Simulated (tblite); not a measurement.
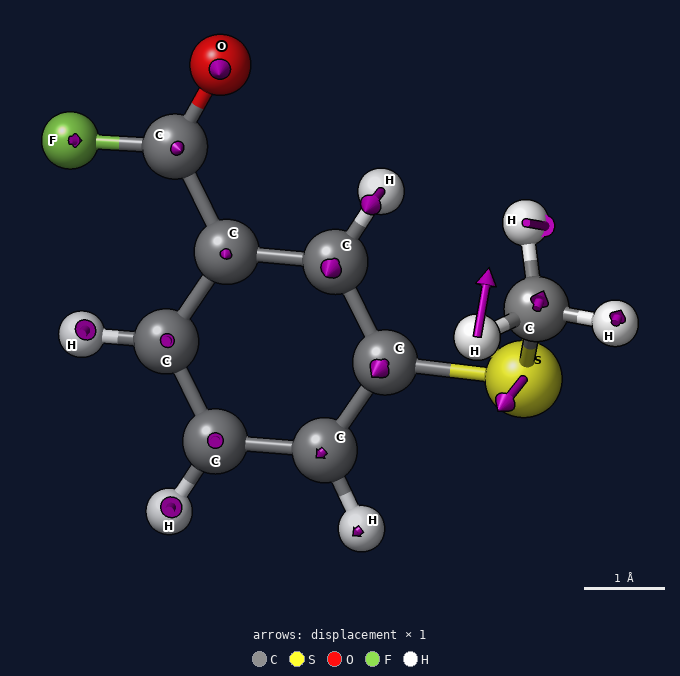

This is a relaxation of C$_{8}$H$_{7}$FOS. The starting structure is drawn; purple arrows show the displacements, at their true length. The two geometries are superimposed by the best rigid fit.

Style: ball-and-stick. Shown at a tilt.

All numbers below come from GFN2-xTB geometry optimisation, gas phase in tblite 0.8.0. 

> What happened in the run?

The atom that moves furthest after the best rigid fit is an H atom (0.91 Å). Largest moves by element: H 0.91 Å, S 0.81 Å, C 0.43 Å, O 0.41 Å, F 0.18 Å. Among the contacts that change: C–O 1.213 → 1.186 Å, C–C 1.404 → 1.381 Å, C–F 1.351 → 1.368 Å, C–S 1.775 → 1.760 Å. Among the angles between lasting bonds that change: C–C–F 117.8° → 112.4°, C–C–O 124.3° → 129.0°, S–C–H 109.4° → 105.5°. Among other motions, torsion angles change about C–S by about 50°. The energy falls by 4.76 kcal/mol in 101 geometry steps.
